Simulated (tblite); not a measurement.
**Run report: B₂H₅O (charge −1), frequency calculation**

- system: B₂H₅O, charge −1
- method: GFN2-xTB harmonic vibrations, gas phase (tblite 0.8.0)

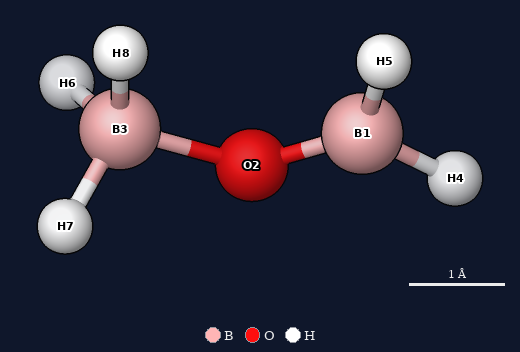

Fig. 1: The input geometry (ball-and-stick view, seen at a tilt; atoms are numbered from 1 in the order of the input). Bond lengths as drawn: B–H 1.21 to 1.22 Å and B–O 1.28 to 1.50 Å.

Input file
```
{"job": {"kind": "ir", "xc": "GFN2-xTB", "basis": "xTB"}, "charge": -1, "multiplicity": 1}
B      1.106663    -0.233065    -0.338855
O     -0.158944    -0.342082    -0.155702
B     -1.133100     0.410218     0.707296
H      1.647113    -0.993428    -1.113193
H      1.834201     0.573599     0.196480
H     -1.992833     0.871369    -0.027395
H     -1.635989    -0.392280     1.478611
H     -0.588378     1.308928     1.332579
```

The first line tells a small driver script what to run in tblite; the rest is the geometry in Å.

Run on 1 CPU thread, shared host.

Launched with:
```bash
OMP_NUM_THREADS=1 python <driver script> task.json out
```

The program's output
```
mode    cm-1     km/mol
  1     120.6      0.81
  2     266.2      3.29
  3     370.9      7.71
  4     678.7     29.15
  5     896.2    172.29
  6     927.8     16.62
  7     947.8     77.14
  8     982.9    185.88
  9    1174.5    457.73
 10    1224.1    105.09
 11    1253.7    144.80
 12    1256.3    133.52
 13    1483.0    307.75
 14    2107.8    394.53
 15    2124.8    606.70
 16    2163.7    837.16
 17    2221.9    508.63
 18    2277.7    168.72
ZPE 134.452  H(298)-E 149.292  G(298)-E 67.336 kJ/mol  S 274.88 J/(mol K)
```

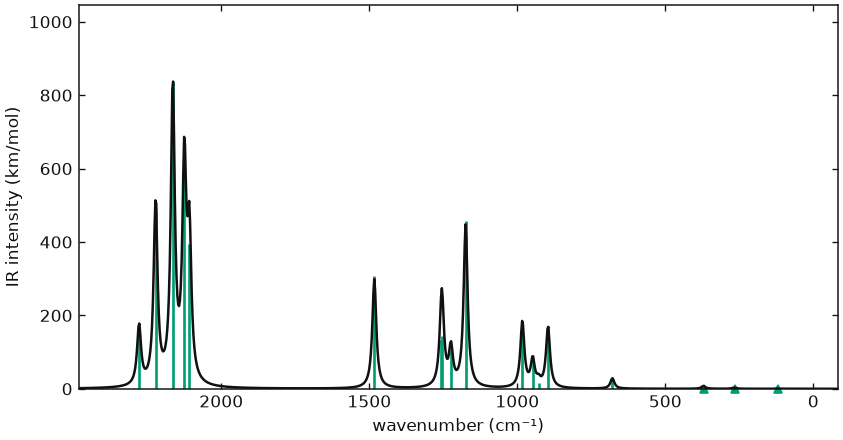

Fig. 2: Harmonic infrared spectrum, unscaled: sticks (degenerate modes added up, dark ones marked on the axis) with a Lorentzian envelope of 16 cm⁻¹ full width, scaled to the tallest stick. 18 modes from 121 to 2278 cm⁻¹, none imaginary. The strongest line is at 2164 cm⁻¹ (837 km/mol).

Key numbers

```tsv
quantity	value
outcome	converged
total energy	−254.7647 eV
zero-point energy	32.1350 kcal/mol
peak memory	0.35 GiB
```

The GFN2-xTB harmonic vibrations run behind this (8 atoms in its input) took 0.09 s of wall time on one thread of Arm Neoverse V2. The machine was shared with other jobs, which can slow a run.
